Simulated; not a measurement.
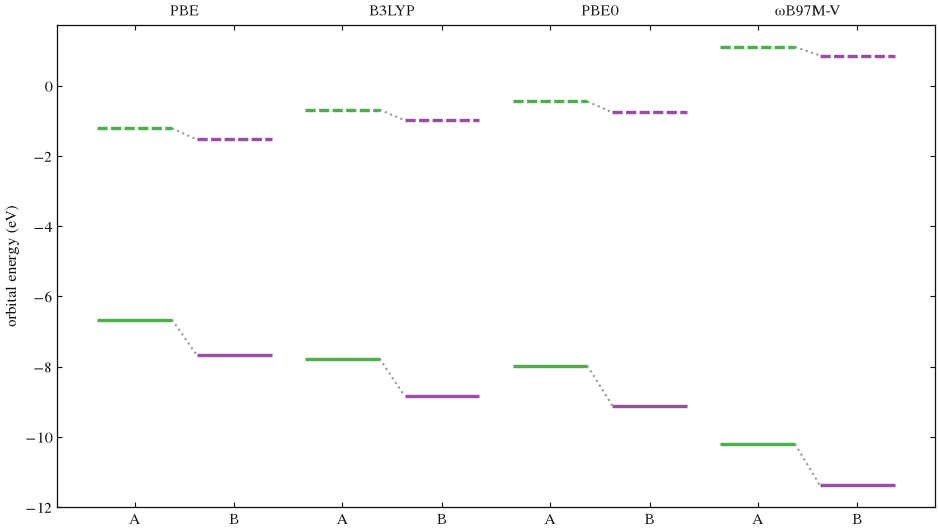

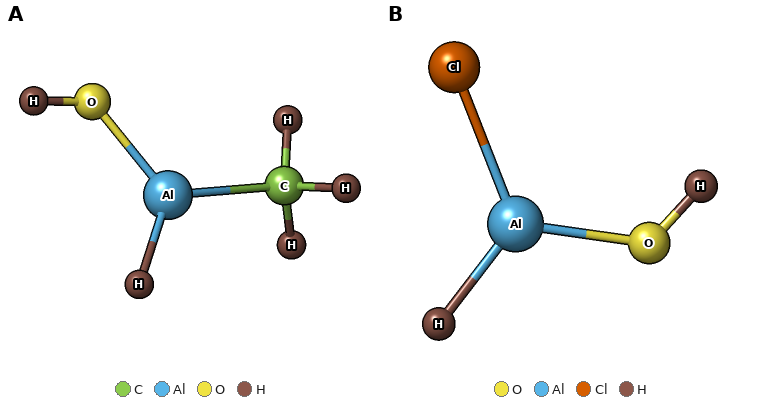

One change: A, CH₅AlO (SMILES [CH3][AlH][OH]), becomes B, AlH₂OCl (SMILES [OH][AlH][Cl]). CH₃ on Al is replaced by Cl. HOMO (solid) and LUMO (dashed) computed in def2-TZVPP at PBE0-D4/def2-TZVP geometries, both minima by their frequencies, gas phase. Empty levels above zero depend strongly on the basis.

Question: What does the change do to HOMO and LUMO?

Answer: PBE: the HOMO falls by 1.01 eV, the LUMO falls by 0.31 eV, and the separation goes from 5.45 to 6.15 eV. B3LYP: the HOMO falls by 1.07 eV, the LUMO falls by 0.30 eV, and the separation goes from 7.09 to 7.86 eV. PBE0: the HOMO falls by 1.14 eV, the LUMO falls by 0.31 eV, and the separation goes from 7.53 to 8.35 eV. ωB97M-V: the HOMO falls by 1.18 eV, the LUMO falls by 0.24 eV, and the separation goes from 11.31 to 12.24 eV.

Question: Do the functionals agree on the effect?

Answer: They agree on the direction for both levels; the HOMO shift lies between −1.18 and −1.01 eV and the LUMO shift between −0.31 and −0.24 eV, while the separations themselves differ by up to 6.1 eV between functionals.
